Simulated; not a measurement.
# GaIr4: from a guess to a relaxed structure, part 2 of 3

Where does this trial cell of GaIr4 go when cell and atoms are let free?

DFT PBE, scalar-relativistic, plane waves, PAW. Earlier steps stand in the parts before.

### Step 3. Coarse relaxation

Changes to input.yaml since step 2:

```diff
@@ -24 +24,6 @@
   eigenvalues: true
+relax:
+  adjacent_minimum: "off"
+  f_tol: 0.04
+  max_steps: 70
+  cell: { stress_tol: 0.4 }
```

Command:

```sh
> dft run input.yaml --threads 1 --pin off --max-ram 2560MiB --backend cpu --events-out ev --progress --plain --runs-dir out
```

Log:

```text
Warning: RAYON_NUM_THREADS=1 ignored (pool sized by the plan → 1); use --threads N
Engine: dft, x86_64-unknown-linux-gnu
Pseudopotentials: kind: paw
Pseudopotential: Ga, paw, valence charge 13, recommended cutoff 420 eV (normal), Ga.paw
Pseudopotential: Ir, paw, valence charge 17, recommended cutoff 420 eV (normal), Ir.paw
Functional definition: PBE
  parameter kappa = 0.804
  parameter beta = 0.06672455060314922
  exchange = pbe_x(kappa = kappa, mu = beta*pi^2/3)
  correlation = pbe_c(beta = beta)
Crystal: 5 atoms, lattice volume = 73.100 Å³
Basis set: ecut = 420 eV, 1459 PW (Γ), exchange–correlation on 54×54×80 points (8 copies of the dense FFT grid, shifted against one another)
Bands: 49, of which v1, the nominal top of the filled ones, is band 41 counted from 1 (40 counted from 0)
Symmetry: 24 space group operations
Space group: P6/mmm (ITA 191), of the structure as read, at distance tolerance 4.2e-5 Å
k-points: 21 of 144
Non-local potential: Ga, projectors of the file, l = 0: 2, l = 1: 2, l = 2: 3, l = 3: 1
Non-local potential: Ir, projectors of the file, l = 0: 3, l = 1: 2, l = 2: 2, l = 3: 1
PAW form: soft (Blöchl's): semilocal exchange-correlation on the pseudo side does not see the compensation charge
PAW one-centre angular grid: Ga, 590 points (default); XC on 64 Gauss nodes
PAW one-centre angular grid: Ir, 590 points (default); XC on 64 Gauss nodes
Initial density: superposition of atomic densities (neutral atoms: chi_scale 0, normalization atom), corrected by the library's trained network
Initial wavefunctions: pseudopotential atomic-orbital guess
Functional: x = pbe(κ = 0.804, μ = 0.2195149727645171), c = pbe(β = 0.06672455060314922)
SCF iter   1: F=—  HF=-51457.996936 eV  |F-HF|=—  |Δ(HF+E_count)|=         —  Δρ=7.87e-2  dr2=1.53e1  ethr=1.77e-3  ⟨swp⟩=7.2  Hψ=4673  notcnv=0  defer=5
preconditioner: auto → LDOS  [metal: Δε(μ)=0.107 eV  Ē_g=13.277 eV  σ=0.100 eV  W_gap=0.49  n_scr=22 (ndim 8)  ℏωp=30.4 eV  f_vac=0.079  D(μ)=2.45/eV (n_scr^D=22)  β→1.0]
SCF iter   2: F=—  HF=-51455.622438 eV  |F-HF|=—  |Δ(HF+E_count)|=    2.37e0  Δρ=5.40e-2  dr2=6.41e0  ethr=1.77e-3  ⟨swp⟩=3.8  Hψ=2352  notcnv=0  defer=56
SCF iter   3: F=—  HF=-51454.635380 eV  |F-HF|=—  |Δ(HF+E_count)|=   9.87e-1  Δρ=1.41e-2  dr2=5.72e-1  ethr=1.77e-3  ⟨swp⟩=3.2  Hψ=1956  notcnv=0  defer=52
SCF iter   4: F=—  HF=-51454.571722 eV  |F-HF|=—  |Δ(HF+E_count)|=   6.37e-2  Δρ=4.77e-3  dr2=1.30e-2  ethr=7.07e-4  ⟨swp⟩=2.0  Hψ=1794  notcnv=0  defer=54
SCF iter   5: F=—  HF=-51454.566675 eV  |F-HF|=—  |Δ(HF+E_count)|=   5.05e-3  Δρ=2.80e-3  dr2=1.45e-2  ethr=1.60e-5  ⟨swp⟩=3.0  Hψ=1618  notcnv=0  defer=54
SCF iter   6: F=—  HF=-51454.564676 eV  |F-HF|=—  |Δ(HF+E_count)|=   2.00e-3  Δρ=8.74e-4  dr2=5.15e-4  ethr=1.60e-5  ⟨swp⟩=2.0  Hψ=1430  notcnv=0  defer=54
SCF iter   7: F=—  HF=-51454.564716 eV  |F-HF|=—  |Δ(HF+E_count)|=   4.06e-5  Δρ=4.73e-4  dr2=2.24e-4  ethr=6.36e-7  ⟨swp⟩=2.0  Hψ=1426  notcnv=0  defer=54
SCF iter   8: F=—  HF=-51454.564683 eV  |F-HF|=—  |Δ(HF+E_count)|=   3.34e-5  Δρ=1.78e-4  dr2=3.12e-5  ethr=2.76e-7  ⟨swp⟩=2.0  Hψ=1142  notcnv=0  defer=54
SCF iter   9: F=—  HF=-51454.564675 eV  |F-HF|=—  |Δ(HF+E_count)|=   7.73e-6  Δρ=5.12e-5  dr2=4.47e-6  ethr=3.86e-8  ⟨swp⟩=2.1  Hψ=1302  notcnv=0  defer=54
SCF iter  10: F=—  HF=-51454.564674 eV  |F-HF|=—  |Δ(HF+E_count)|=   6.54e-7  Δρ=1.03e-5  dr2=2.16e-7  ethr=5.51e-9  ⟨swp⟩=2.1  Hψ=1372  notcnv=0  defer=54
SCF iter  11: F=-51454.564674 eV  HF=-51454.564674 eV  |F-HF|=3.78e-10  |Δ(HF+E_count)|=   2.29e-8  Δρ=1.34e-6  dr2=1.63e-9  ethr=1.23e-10  ⟨swp⟩=13.0  Hψ=4541  notcnv=0
SCF 1 converged in 11 iterations: F = -51454.564674 eV  dr2 = 1.63e-9
relax step   1: F+E_penalty+E_count = -51454.56467438 eV  Δ(F+E_penalty+E_count) = +0.000e0 eV  max|allowed force component| = 1.599e-29 eV/Å  Δτ_max = 0.0000 Å  P = +468.896 GPa  Ω = 73.100 Å³  (11 SCF iters, dr2 threshold 1.00e-7 eV, accepted)
Crystal: 5 atoms, lattice volume = 80.485 Å³
Basis set: ecut = 420 eV, 1567 PW (Γ), exchange–correlation on 54×54×80 points (8 copies of the dense FFT grid, shifted against one another)
Initial density: handed on by an earlier stage of this run
Initial wavefunctions: those handed on with the density
iter 1 solved again at ethr=6.79e-4 eV; its pass at ethr=3.10e-3 eV (dr2=5.50e-1 eV) is discarded
SCF iter   1: F=—  HF=-51480.046005 eV  |F-HF|=—  |Δ(HF+E_count)|=         —  Δρ=2.00e-2  dr2=5.49e-1  ethr=6.79e-4  ⟨swp⟩=1.1  Hψ=5096  notcnv=0
preconditioner: auto → LDOS  [metal: Δε(μ)=0.043 eV  Ē_g=11.663 eV  σ=0.100 eV  W_gap=0.24  n_scr=22 (ndim 8)  ℏωp=29.0 eV  f_vac=0.124  D(μ)=7.84/eV (n_scr^D=96)  β→1.0]
SCF iter   2: F=—  HF=-51479.962857 eV  |F-HF|=—  |Δ(HF+E_count)|=   8.31e-2  Δρ=8.57e-3  dr2=3.39e-2  ethr=6.78e-4  ⟨swp⟩=2.4  Hψ=1874  notcnv=0
SCF iter   3: F=—  HF=-51479.956342 eV  |F-HF|=—  |Δ(HF+E_count)|=   6.51e-3  Δρ=1.80e-3  dr2=3.41e-3  ethr=4.19e-5  ⟨swp⟩=2.0  Hψ=2133  notcnv=0  defer=26
SCF iter   4: F=—  HF=-51479.956090 eV  |F-HF|=—  |Δ(HF+E_count)|=   2.52e-4  Δρ=7.81e-4  dr2=4.95e-4  ethr=4.21e-6  ⟨swp⟩=2.1  Hψ=1580  notcnv=0  defer=26
SCF iter   5: F=—  HF=-51479.955844 eV  |F-HF|=—  |Δ(HF+E_count)|=   2.46e-4  Δρ=1.84e-4  dr2=1.68e-5  ethr=6.11e-7  ⟨swp⟩=2.2  Hψ=1517  notcnv=0  defer=26
SCF iter   6: F=—  HF=-51479.955860 eV  |F-HF|=—  |Δ(HF+E_count)|=   1.54e-5  Δρ=5.78e-5  dr2=3.02e-6  ethr=2.08e-8  ⟨swp⟩=2.0  Hψ=1771  notcnv=0  defer=26
SCF iter   7: F=—  HF=-51479.955863 eV  |F-HF|=—  |Δ(HF+E_count)|=   3.18e-6  Δρ=1.98e-5  dr2=1.27e-6  ethr=3.73e-9  ⟨swp⟩=2.0  Hψ=1566  notcnv=0  defer=26
SCF iter   8: F=-51479.955863 eV  HF=-51479.955863 eV  |F-HF|=1.39e-8  |Δ(HF+E_count)|=   1.63e-7  Δρ=6.47e-6  dr2=3.75e-8  ethr=6.17e-10  ⟨swp⟩=8.5  Hψ=4713  notcnv=0
the search or the solves at the SCF's close seem to have found levels that the self-consistency loop had missed (the run counts 3). By its estimate they hold under 1e-12 electrons; where the run keeps them, the occupations were computed again with them
SCF 2 converged in 8 iterations: F = -51479.955863 eV  dr2 = 3.75e-8
relax step   2: F+E_penalty+E_count = -51479.95586299 eV  Δ(F+E_penalty+E_count) = -2.539e1 eV  max|allowed force component| = 2.843e-29 eV/Å  Δτ_max = 0.0000 Å  P = +297.117 GPa  Ω = 80.485 Å³  energy of the carried Pulay correction = -1.229e-2 eV  (8 SCF iters, dr2 threshold 5.00e-7 eV, accepted)
Crystal: 5 atoms, lattice volume = 88.234 Å³
Basis set: ecut = 420 eV, 1729 PW (Γ), exchange–correlation on 54×54×80 points (8 copies of the dense FFT grid, shifted against one another)
iter 1 solved again at ethr=3.70e-4 eV; its pass at ethr=3.10e-3 eV (dr2=3.00e-1 eV) is discarded
SCF iter   1: F=—  HF=-51496.978549 eV  |F-HF|=—  |Δ(HF+E_count)|=         —  Δρ=1.82e-2  dr2=2.97e-1  ethr=3.70e-4  ⟨swp⟩=1.9  Hψ=5194  notcnv=0
preconditioner: auto → LDOS  [metal: Δε(μ)=0.035 eV  Ē_g=10.740 eV  σ=0.100 eV  W_gap=0.20  n_scr=22 (ndim 8)  ℏωp=27.7 eV  f_vac=0.151  D(μ)=2.83/eV (n_scr^D=22)  β→1.0]
SCF iter   2: F=—  HF=-51496.943164 eV  |F-HF|=—  |Δ(HF+E_count)|=   3.54e-2  Δρ=1.00e-2  dr2=7.24e-2  ethr=3.67e-4  ⟨swp⟩=2.1  Hψ=1977  notcnv=0
SCF iter   3: F=—  HF=-51496.919870 eV  |F-HF|=—  |Δ(HF+E_count)|=   2.33e-2  Δρ=1.73e-3  dr2=3.34e-3  ethr=8.94e-5  ⟨swp⟩=2.0  Hψ=2087  notcnv=0  defer=32
SCF iter   4: F=—  HF=-51496.919426 eV  |F-HF|=—  |Δ(HF+E_count)|=   4.44e-4  Δρ=8.25e-4  dr2=6.61e-4  ethr=4.12e-6  ⟨swp⟩=2.4  Hψ=1762  notcnv=0  defer=32
SCF iter   5: F=—  HF=-51496.919072 eV  |F-HF|=—  |Δ(HF+E_count)|=   3.53e-4  Δρ=2.64e-4  dr2=7.94e-5  ethr=8.17e-7  ⟨swp⟩=3.0  Hψ=1579  notcnv=0  defer=32
SCF iter   6: F=—  HF=-51496.919047 eV  |F-HF|=—  |Δ(HF+E_count)|=   2.54e-5  Δρ=8.26e-5  dr2=1.08e-5  ethr=9.80e-8  ⟨swp⟩=2.0  Hψ=1590  notcnv=0  defer=32
SCF iter   7: F=—  HF=-51496.919044 eV  |F-HF|=—  |Δ(HF+E_count)|=   2.88e-6  Δρ=3.26e-5  dr2=1.49e-6  ethr=1.33e-8  ⟨swp⟩=2.0  Hψ=1551  notcnv=0  defer=32
SCF iter   8: F=-51496.919044 eV  HF=-51496.919044 eV  |F-HF|=4.53e-8  |Δ(HF+E_count)|=   1.99e-8  Δρ=7.75e-6  dr2=5.54e-8  ethr=6.17e-10  ⟨swp⟩=11.0  Hψ=4680  notcnv=0
SCF 3 converged in 8 iterations: F = -51496.919044 eV  dr2 = 5.54e-8
relax step   3: F+E_penalty+E_count = -51496.91904406 eV  Δ(F+E_penalty+E_count) = -1.696e1 eV  max|allowed force component| = 1.374e-29 eV/Å  Δτ_max = 0.0000 Å  P = +187.456 GPa  Ω = 88.234 Å³  energy of the carried Pulay correction = -2.414e-2 eV  (8 SCF iters, dr2 threshold 5.00e-7 eV, accepted)
[... from here on, the SCF cycles and remarks between the steps are left out ...]
relax step   4: F+E_penalty+E_count = -51507.83330563 eV  Δ(F+E_penalty+E_count) = -1.091e1 eV  max|allowed force component| = 1.568e-28 eV/Å  Δτ_max = 0.0000 Å  P = +108.354 GPa  Ω = 96.239 Å³  energy of the carried Pulay correction = -3.547e-2 eV  (8 SCF iters, dr2 threshold 5.00e-7 eV, accepted)
relax step   5: F+E_penalty+E_count = -51514.19846057 eV  Δ(F+E_penalty+E_count) = -6.365e0 eV  max|allowed force component| = 1.094e-29 eV/Å  Δτ_max = 0.0000 Å  P = +52.316 GPa  Ω = 103.571 Å³  energy of the carried Pulay correction = -4.561e-2 eV  (8 SCF iters, dr2 threshold 5.00e-7 eV, accepted)
relax step   6: F+E_penalty+E_count = -51517.27582511 eV  Δ(F+E_penalty+E_count) = -3.077e0 eV  max|allowed force component| = 2.609e-29 eV/Å  Δτ_max = 0.0000 Å  P = +15.860 GPa  Ω = 106.254 Å³  energy of the carried Pulay correction = -5.162e-2 eV  (8 SCF iters, dr2 threshold 5.00e-7 eV, accepted)
relax step   7: F+E_penalty+E_count = -51517.82513110 eV  Δ(F+E_penalty+E_count) = -5.493e-1 eV  max|allowed force component| = 1.683e-29 eV/Å  Δτ_max = 0.0000 Å  P = +4.893 GPa  Ω = 104.096 Å³  energy of the carried Pulay correction = -5.156e-2 eV  (8 SCF iters, dr2 threshold 5.00e-7 eV, accepted)
relax step   8: F+E_penalty+E_count = -51517.85315861 eV  Δ(F+E_penalty+E_count) = -2.803e-2 eV  max|allowed force component| = 3.576e-29 eV/Å  Δτ_max = 0.0000 Å  P = -0.969 GPa  Ω = 105.202 Å³  energy of the carried Pulay correction = -5.310e-2 eV  (7 SCF iters, dr2 threshold 5.00e-7 eV, accepted)
relax step   9: F+E_penalty+E_count = -51517.85525896 eV  Δ(F+E_penalty+E_count) = -2.100e-3 eV  max|allowed force component| = 9.256e-30 eV/Å  Δτ_max = 0.0000 Å  P = +0.152 GPa  Ω = 104.433 Å³  energy of the carried Pulay correction = -5.242e-2 eV  (6 SCF iters, dr2 threshold 5.00e-7 eV, accepted)
relax step  10: F+E_penalty+E_count = -51519.57815550 eV  Δ(F+E_penalty+E_count) = -1.723e0 eV  max|allowed force component| = 5.062e-30 eV/Å  Δτ_max = 0.0000 Å  P = +19.741 GPa  Ω = 104.433 Å³  stress off target by 2.82e1 GPa  SCF on the basis re-selected at this cell (its energy is not comparable with the rows above)  (8 SCF iters)
relax step  11: F+E_penalty+E_count = -51520.18039727 eV  Δ(F+E_penalty+E_count) = -6.022e-1 eV  max|allowed force component| = 1.141e-28 eV/Å  Δτ_max = 0.0000 Å  P = +5.396 GPa  Ω = 110.622 Å³  energy of the carried Pulay correction = -3.519e-3 eV  (7 SCF iters, dr2 threshold 5.00e-7 eV, accepted)
relax step  12: F+E_penalty+E_count = -51520.21750320 eV  Δ(F+E_penalty+E_count) = -3.711e-2 eV  max|allowed force component| = 5.164e-29 eV/Å  Δτ_max = 0.0000 Å  P = -2.771 GPa  Ω = 115.401 Å³  energy of the carried Pulay correction = -7.471e-3 eV  (7 SCF iters, dr2 threshold 5.00e-7 eV, accepted)
relax step  13: F+E_penalty+E_count = -51520.24191002 eV  Δ(F+E_penalty+E_count) = -2.441e-2 eV  max|allowed force component| = 7.321e-29 eV/Å  Δτ_max = 0.0000 Å  P = -0.200 GPa  Ω = 113.881 Å³  energy of the carried Pulay correction = -6.046e-3 eV  (7 SCF iters, dr2 threshold 5.00e-7 eV, accepted)
relax step  14: F+E_penalty+E_count = -51520.24474044 eV  Δ(F+E_penalty+E_count) = -2.830e-3 eV  max|allowed force component| = 9.614e-29 eV/Å  Δτ_max = 0.0000 Å  P = -0.301 GPa  Ω = 113.881 Å³  stress off target by 4.32e-1 GPa  SCF on the basis re-selected at this cell (its energy is not comparable with the rows above)  (6 SCF iters)
relax step  15: F+E_penalty+E_count = -51520.24504958 eV  Δ(F+E_penalty+E_count) = -3.091e-4 eV  max|allowed force component| = 2.693e-29 eV/Å  Δτ_max = 0.0000 Å  P = +0.010 GPa  Ω = 113.679 Å³  energy of the carried Pulay correction = +7.700e-5 eV  (3 SCF iters, dr2 threshold 4.67e-7 eV, accepted)
iter 1 solved again at ethr=4.57e-8 eV; its pass at ethr=3.10e-3 eV (dr2=3.70e-5 eV) is discarded
SCF iter   1: F=—  HF=-51520.244952 eV  |F-HF|=—  |Δ(HF+E_count)|=         —  Δρ=1.65e-5  dr2=2.11e-7  ethr=4.57e-8  ⟨swp⟩=4.0  Hψ=6669  notcnv=0
SCF iter   2: F=—  HF=-51520.244943 eV  |F-HF|=—  |Δ(HF+E_count)|=   8.60e-6  Δρ=2.35e-5  dr2=4.57e-7  ethr=2.61e-10  ⟨swp⟩=3.0  Hψ=1887  notcnv=0
SCF iter   3: F=—  HF=-51520.244943 eV  |F-HF|=—  |Δ(HF+E_count)|=   3.88e-7  Δρ=3.57e-6  dr2=2.35e-8  ethr=2.61e-10  ⟨swp⟩=2.1  Hψ=1457  notcnv=0
SCF iter   4: F=—  HF=-51520.244943 eV  |F-HF|=—  |Δ(HF+E_count)|=  9.17e-10  Δρ=2.29e-6  dr2=4.52e-9  ethr=2.91e-11  ⟨swp⟩=2.0  Hψ=1266  notcnv=0
SCF iter   5: F=-51520.244943 eV  HF=-51520.244943 eV  |F-HF|=1.96e-9  |Δ(HF+E_count)|=  8.44e-10  Δρ=1.08e-6  dr2=2.19e-9  ethr=3.95e-12  ⟨swp⟩=5.2  Hψ=3579  notcnv=0
SCF 16 converged in 5 iterations: F = -51520.244943 eV  dr2 = 2.19e-9
relax step  16: F+E_penalty+E_count = -51520.24494294 eV  Δ(F+E_penalty+E_count) = +1.066e-4 eV  max|allowed force component| = 3.366e-29 eV/Å  Δτ_max = 0.0000 Å  P = +0.012 GPa  Ω = 113.679 Å³  stress off target by 1.90e-2 GPa  SCF on the basis re-selected at this cell (its energy is not comparable with the rows above)  (5 SCF iters)
basis re-selected at this cell: Δ(F+E_penalty+E_count) = +1.066e-4 eV, ΔP = +0.002 GPa vs the last step (what re-selecting the basis moved, of the pressure what is left beyond the Pulay correction that the steps carried, after the strain that the cell walked since its last selection, with what the two solves' SCF thresholds leave and, on support functions, any second-order correction that the steps lacked; it is no measure of the basis error at this ecutwfc). This SCF's stress stands 1.90e-2 GPa from its target on what of the cell is left free (relax.cell.stress_tol is 4.00e-1 GPa) and its largest allowed force component is 3.37e-29 eV/Å (relax.f_tol is 4.00e-2 eV/Å): within both
SCF converged after 5 iterations
Free energy (F): -51520.244943 eV
Harris-Foulkes:  -51520.244943 eV  (|F-HF|=1.96e-9)
Internal energy: -51520.203365 eV  (E = F + TS)
E sigma→0 (E₀):  -51520.224154 eV
Entropy (-TS):   -0.041578 eV (-8.316 meV/atom)
Fermi energy:    12.145099 eV
--- Per-component energies (eV) ---
  E_band       = -1182.836641
  E_kinetic    = 2594.587501
  E_local      = -11148.062696  (includes V_loc(G=0)·N_el)
  E_nonlocal   = 718.819359
  E_hartree    = 4617.743561
  E_xc         = -1134.086765
  E_vxc        = -1248.500520  (∫ρ·V_xc dr)
  E_paw        = -38880.371323  (= ΣΔE_a)
  E_vpaw       = -1335.167038  (= ΣTr[D̂ρ^β])
  E_aug_tail   = 0.000158  (compensation charges beyond the density's cutoff)
  E_ewald      = -8288.833160
  E_smearing   = -0.041578  (= −TS)
  E_closure    = 0.000000  (closes the sum)
  Σ components = -51520.244943   (vs F -51520.244943, Δ=0.00e0)
--- Forces (eV/Å), atoms counted from 1 ---
  atom   1  Ga     0.00000000     0.00000000     0.00000000
  atom   2  Ir     0.00000000     0.00000000     0.00000000
  atom   3  Ir    -0.00000000     0.00000000     0.00000000
  atom   4  Ir     0.00000000     0.00000000     0.00000000
  atom   5  Ir     0.00000000     0.00000000     0.00000000
  max |Σ_I F_I| component: 5.05e-29 eV/Å
--- Stress (GPa, compression-positive) ---
        0.008305       0.000000       0.000000
        0.000000       0.008305       0.000000
        0.000000       0.000000       0.019048
  P = ⅓ Tr σ = 0.0119 GPa (0.119 kbar)
--- Band table (eV; the first three rows and the last of 21) ---
  k-point 0: bands = ["-80.0683", "-79.6698", "-79.6085", "-79.6085", "-37.3612", "-37.3612", "-37.2570", "-36.8824", "-36.6099", "-36.6099", "-36.4624", "-36.3036", "-36.3036", "-36.1586", "-36.0604", "-36.0604", "-2.3371", "-2.2913", "-2.2913", "-2.2287", "-2.2287", "3.5419", "5.4888", "5.5201", "5.5201", "6.1097", "7.7991", "7.7991", "8.1913", "9.4243", "9.4243", "10.4075", "11.6544", "11.6544", "11.9371", "11.9371", "12.0016", "12.2144", "12.9857", "12.9857", "13.1329", "13.1329", "14.5514", "14.7685", "14.9263", "14.9263", "15.0182", "18.1772", "18.4345"]
  k-point 1: bands = ["-80.0683", "-79.6698", "-79.6085", "-79.6085", "-37.3613", "-37.3613", "-37.2570", "-36.8832", "-36.6099", "-36.6099", "-36.4624", "-36.3036", "-36.3036", "-36.1587", "-36.0605", "-36.0605", "-2.2909", "-2.2909", "-2.2866", "-2.2209", "-2.2209", "3.7202", "5.5229", "5.5229", "5.5314", "6.3097", "7.6319", "7.6319", "8.1529", "9.4244", "9.4244", "9.8184", "10.6147", "11.7904", "11.7904", "11.9080", "11.9080", "12.2084", "13.1253", "13.1253", "13.6592", "13.6592", "14.9262", "14.9262", "14.9413", "15.0182", "15.6628", "17.7160", "17.7160"]
  k-point 2: bands = ["-80.0683", "-79.6698", "-79.6085", "-79.6085", "-37.3613", "-37.3613", "-37.2570", "-36.8841", "-36.6099", "-36.6099", "-36.4624", "-36.3036", "-36.3036", "-36.1587", "-36.0605", "-36.0605", "-2.2904", "-2.2904", "-2.2360", "-2.2130", "-2.2130", "3.9097", "5.5257", "5.5257", "5.5710", "6.9529", "7.4814", "7.4814", "8.0010", "8.1155", "9.4246", "9.4246", "10.8631", "11.8863", "11.8863", "11.9403", "11.9403", "12.2024", "13.1214", "13.1214", "14.6169", "14.6169", "14.9262", "14.9262", "15.0183", "15.0334", "15.1217", "16.6984", "16.6984"]
  k-point 20: bands = ["-80.0657", "-79.6410", "-79.6410", "-79.6077", "-37.1097", "-37.1097", "-36.9061", "-36.9061", "-36.8805", "-36.8028", "-36.5062", "-36.5062", "-36.4776", "-36.1124", "-36.1124", "-36.0595", "-2.2901", "-2.2901", "-2.2356", "-2.2146", "-2.2146", "6.8087", "6.9463", "7.3435", "7.3435", "7.9123", "7.9123", "7.9968", "8.3293", "8.4687", "8.4687", "9.0819", "9.0819", "9.4254", "9.4254", "10.7178", "11.0667", "11.0667", "11.9280", "11.9444", "11.9444", "12.2102", "13.0325", "13.0325", "13.0623", "14.6106", "14.6106", "19.5900", "20.1735"]
--- Relaxed structure (13 steps of the walk, 13 accepted, 3 SCFs on fresh bases) ---
  F+E_penalty+E_count = -51520.24494294 eV   max|allowed force component| = 3.366e-29 eV/Å   (the final SCF, on the basis selected at the relaxed cell)
  cell:  # Å, volume = 113.6793 Å³
    - [5.170982697449688, 6.775138980731354e-33, -1.9275465815348808e-33]
    - [-2.585491348724844, 4.47820237852121, 1.340392290546866e-17]
    - [-2.694432025473523e-33, 2.1635335750923072e-17, 4.909131389395552]
  atoms:
    - { symbol: Ga, position: [1.925929944387236e-34, 0.0, 0.5] }
    - { symbol: Ir, position: [0.5, -7.789538790367622e-38, 4.276423536147513e-50] }
    - { symbol: Ir, position: [5.551115123125783e-17, 0.5000000000000001, -3.851859888774472e-34] }
    - { symbol: Ir, position: [0.5, 0.5000000000000001, -3.851859888774472e-34] }
    - { symbol: Ir, position: [-6.64943692459345e-36, -1.9672852501312496e-35, 1.8546030753437107e-68] }
```

Run time: 3 min. Hardware: 1 thread of Intel Xeon at 2.50GHz (Skylake/Cascade Lake), shared host; peak memory 0.45 GiB.

The steps of the relaxation:

| step | E - E(step 1) (eV/cell) | largest force component (eV/Å) | pressure (GPa) | volume (Å³) |
| --- | --- | --- | --- | --- |
| 1 | 0.0000 | 0.0000 | 468.90 | 73.10 |
| 2 | -25.3912 | 0.0000 | 297.12 | 80.48 |
| 3 | -42.3544 | 0.0000 | 187.46 | 88.23 |
| 4 | -53.2686 | 0.0000 | 108.35 | 96.24 |
| 5 | -59.6338 | 0.0000 | 52.32 | 103.57 |
| 6 | -62.7112 | 0.0000 | 15.86 | 106.25 |
| 7 | -63.2605 | 0.0000 | 4.89 | 104.10 |
| 8 | -63.2885 | 0.0000 | -0.97 | 105.20 |
| 9 | -63.2906 | 0.0000 | 0.15 | 104.43 |
| 10 | -65.0135 | 0.0000 | 19.74 | 104.43 |
| 11 | -65.6157 | 0.0000 | 5.40 | 110.62 |
| 12 | -65.6528 | 0.0000 | -2.77 | 115.40 |
| 13 | -65.6772 | 0.0000 | -0.20 | 113.88 |
| 14 | -65.6801 | 0.0000 | -0.30 | 113.88 |
| 15 | -65.6804 | 0.0000 | 0.01 | 113.68 |
| 16 | -65.6803 | 0.0000 | 0.01 | 113.68 |

Step 1 is the start. Steps 10, 14, 16 each repeat the geometry before them on a plane-wave basis chosen anew, so the energy can jump there without any move.

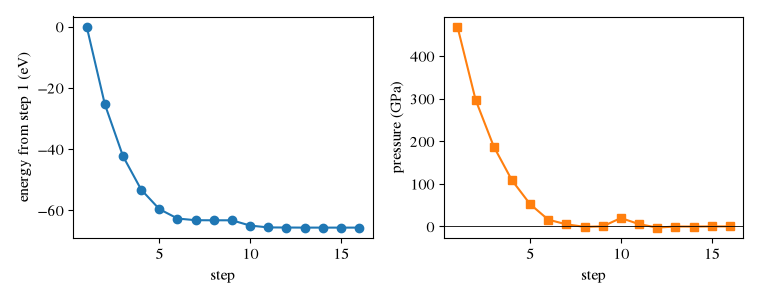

Energy and pressure along the relaxation.

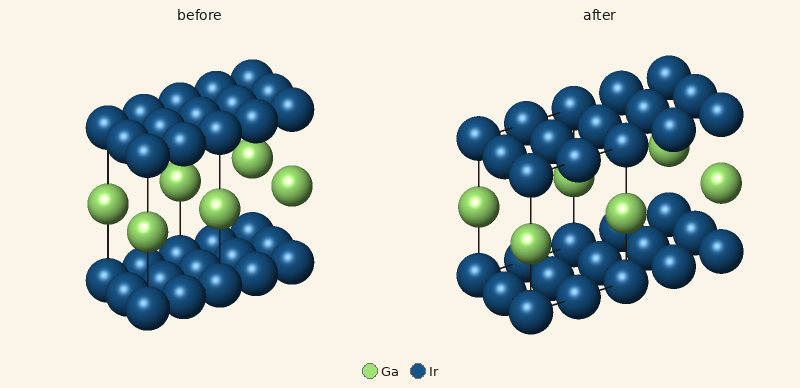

The structure before (left) and after (right) the relaxation, drawn at the same scale.

|  | before | after | change |
| --- | --- | --- | --- |
| a (Å) | 3.923 | 5.171 | +31.8 % |
| b (Å) | 3.923 | 5.171 | +31.8 % |
| c (Å) | 5.484 | 4.909 | -10.5 % |
| volume (Å³/atom) | 14.62 | 22.74 | +55.5 % |
| shortest distance (Å) | 1.962 | 2.455 | +25.1 % |
| space group (0.01 Å) | P6/mmm | P6/mmm | same |

The run keeps the 24 symmetry operations of the start, so it could not have lowered the symmetry.

(Part 2 of 3 ends here.)
